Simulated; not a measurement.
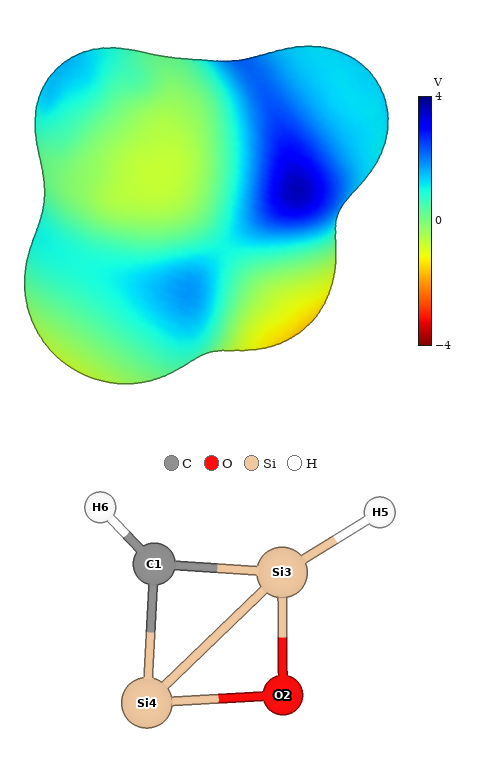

Figure 1: CH2OSi2. The molecular electrostatic potential painted on the density surface at 0.004 e/bohr³, seen at a tilt; red is negative and blue positive. The bare structure is drawn below in the same view.

Geometry: B3LYP/6-31G*.

All numbers below come from isolated molecule in a Gaussian basis; Kohn-Sham density functional theory, functional PBE0.

Input file:

```
crystal:
  periodic: [false, false, false]
  atoms:
    - {symbol: C, position_ang: [-0.387150, 1.694401, -0.291090]}
    - {symbol: O, position_ang: [0.098335, -0.634406, -1.176699]}
    - {symbol: Si, position_ang: [-0.974554, 0.081542, -0.152891]}
    - {symbol: Si, position_ang: [0.868916, 0.985966, -1.464000]}
    - {symbol: H, position_ang: [-2.008940, -0.766685, 0.508741]}
    - {symbol: H, position_ang: [-0.606156, 2.680591, 0.094652]}
basis:
  gaussian: {orbitals: def2-TZVPD}
total_charge: 0
magnetization: {spin_polarized: false}
hamiltonian: {xc: {name: PBE0}}
output: {forces: true, orbitals: {seedname: orbitals}}
```

Command:

```sh
dft run input.yaml --threads 1 --pin off --max-ram 2610MiB --events-out events.jsonl --progress --plain --runs-dir runs
```

Q: Describe the electrostatic potential map.

A: The most negative region (about −1.6 V) lies over O2, the most positive (about +3.5 V) over Si3. O2 is a likely acceptor of a hydrogen bond.

The run behind this (6 atoms in its input) took 4.2 s on one thread of Intel Xeon 6975P-C (Granite Rapids). The host was shared, so the time is rough. The program was a development build.
